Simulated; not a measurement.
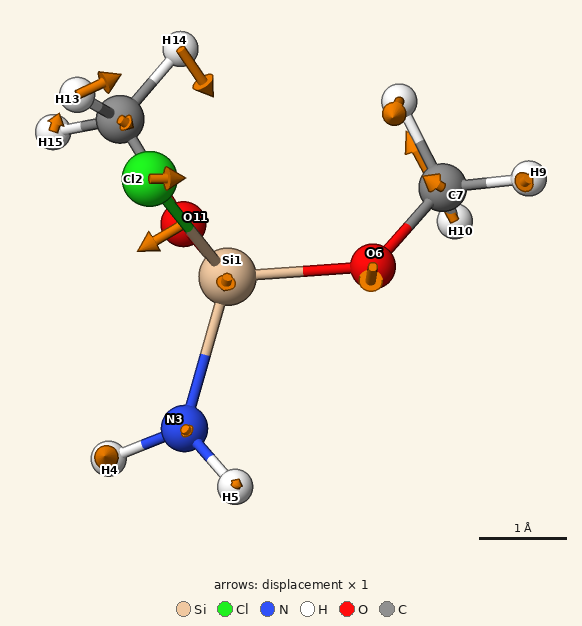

This is a relaxation of C2H8ClNO2Si. The starting structure is drawn; orange arrows show the displacements, at their true length. The two geometries are superimposed by the best rigid fit.

A ball-and-stick model, seen at a tilt.

The run prepares the start of a later molecular dynamics calculation, from a guessed geometry.

The calculation used RKS PBE0-D4/STO-3G.

The input:
```yaml
crystal:
  periodic: [false, false, false]
  atoms:
    - { symbol: Si, position_ang: [0.0, 0.0, 0.0] }
    - { symbol: Cl, position_ang: [0.0, 0.0, 2.13] }
    - { symbol: "N", position_ang: [1.7163, 0.0, -0.6061] }
    - { symbol: H, position_ang: [2.2145, -0.918, -0.7868] }
    - { symbol: H, position_ang: [2.2175, 0.918, -0.7783] }
    - { symbol: O, position_ang: [-0.7913, 1.3709, -0.5594] }
    - { symbol: C, position_ang: [-2.1512, 1.4177, -0.9653] }
    - { symbol: H, position_ang: [-2.7687, 0.8215, -0.2614] }
    - { symbol: H, position_ang: [-2.5023, 2.4707, -0.9639] }
    - { symbol: H, position_ang: [-2.2473, 0.9975, -1.9882] }
    - { symbol: O, position_ang: [-0.7913, -1.3709, -0.5594] }
    - { symbol: C, position_ang: [-1.5365, -2.2685, 0.2501] }
    - { symbol: H, position_ang: [-1.2251, -2.1576, 1.3097] }
    - { symbol: H, position_ang: [-2.6187, -2.04, 0.1571] }
    - { symbol: H, position_ang: [-1.349, -3.3106, -0.083] }
basis:
  gaussian: { orbitals: STO-3G }
hamiltonian:
  xc: pbe0
  dispersion: d4
relax:
  f_tol: 0.02
  max_steps: 40
```

Command:
```bash
dft run input.yaml --threads 1 --pin off --max-ram 2048MiB --backend cpu --events-out ev --progress --plain --runs-dir out
```

> Atoms of which element are displaced furthest, and by how much?

Hydrogen: up to 1.21 Å, against 0.63 Å for oxygen.

> Describe the change and its energy.

Over 12 accepted moves (13 points after the start) the energy falls by 0.818 eV. The largest force component goes from 2.6 to 0.0099 eV/Å. The line search rejected the trial step at point 8 of the run, counted from 0. The forces were under the threshold at step 9 (counted from 0), but the run went on from there. The largest move after the best rigid fit is that of H10, 1.21 Å. By element the largest moves are H 1.21 Å, O 0.63 Å, Cl 0.45 Å, C 0.31 Å, Si 0.27 Å, N 0.15 Å. Near-neighbour distances that change, for instance: Si1–N3 1.820 → 1.711 Å, O11–C12 1.420 → 1.451 Å, N3–H4 1.060 → 1.035 Å, Si1–Cl2 2.130 → 2.142 Å. Bond angles that change, for instance: H4–N3–H5 120.0° → 109.0°, Si1–O11–C12 125.0° → 115.1°, O6–Si1–O11 109.5° → 118.6°. Among other motions, groups turn about Si1–O6 by about 50°, Si1–O11 by about 40°, O11–C12 by about 25°.

Limits of the set-up: STO-3G is a minimal basis, so the numbers are rough.

Run time: the PBE0-D4/STO-3G relaxation behind this (15 atoms in its input) needed 26 s (wall time) on one thread of AMD EPYC 9R45 (Zen 5), with a peak memory of 0.2 GiB. The host was shared, and the program was a development build.
